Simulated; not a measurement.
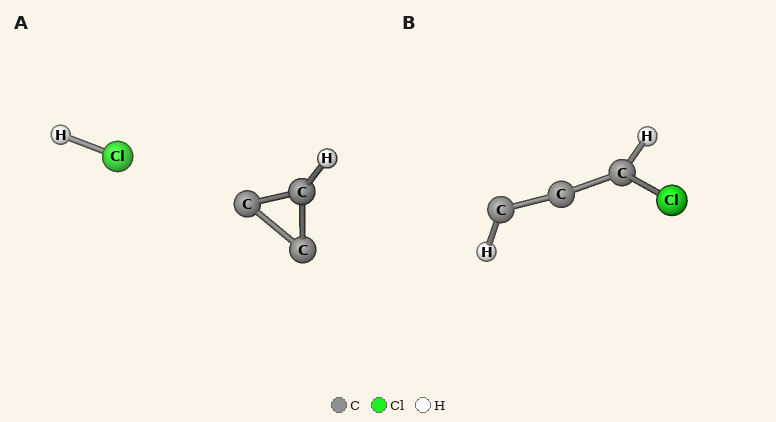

2 stationary structures of one formula. The species has charge −1 and is a spin singlet. Geometries: PBE0-D4/def2-TZVPD. Electronic energies: RHF-CCSD(T) (frozen core)/def2-TZVPPD, without zero-point energy. No frequency run is at hand to confirm each as a minimum.

### Which structure is the most stable?

B is lowest (C1); A lies 52.8 kcal/mol above it (Cs).

Give E(B) − E(A) in kcal/mol at these levels too: PBE-D4/def2-TZVPPD; PBE0-D4/def2-TZVPPD; r2SCAN-D4/def2-TZVPPD; ωB97M-V/def2-TZVPPD; PBE0-D4/def2-TZVPD; RHF-CCSD(T) (frozen core)/def2-TZVPPD; B3LYP-D4/def2-TZVPPD.

```json
{"level": "PBE-D4/def2-TZVPPD", "E(B) − E(A) (kcal/mol)": "−59.2"}
{"level": "PBE0-D4/def2-TZVPPD", "E(B) − E(A) (kcal/mol)": "−57.3"}
{"level": "r2SCAN-D4/def2-TZVPPD", "E(B) − E(A) (kcal/mol)": "−59.0"}
{"level": "ωB97M-V/def2-TZVPPD", "E(B) − E(A) (kcal/mol)": "−51.7"}
{"level": "PBE0-D4/def2-TZVPD", "E(B) − E(A) (kcal/mol)": "−57.4"}
{"level": "RHF-CCSD(T) (frozen core)/def2-TZVPPD", "E(B) − E(A) (kcal/mol)": "−52.8"}
{"level": "B3LYP-D4/def2-TZVPPD", "E(B) − E(A) (kcal/mol)": "−57.4"}
```

Run times: 14 timed runs behind this (inputs of 6 atoms) took 2 to 63 s of wall time each (median 4.3 s), on 2 threads of Arm Neoverse V1. Among them: PBE-D4/def2-TZVPPD (2 runs), 2 to 2.3 s each; CCSD(T)/def2-TZVPPD (2 runs), 61 to 63 s each. Each time covers all that its run computed. The hosts were shared, so the times are rough. The program was a development build.
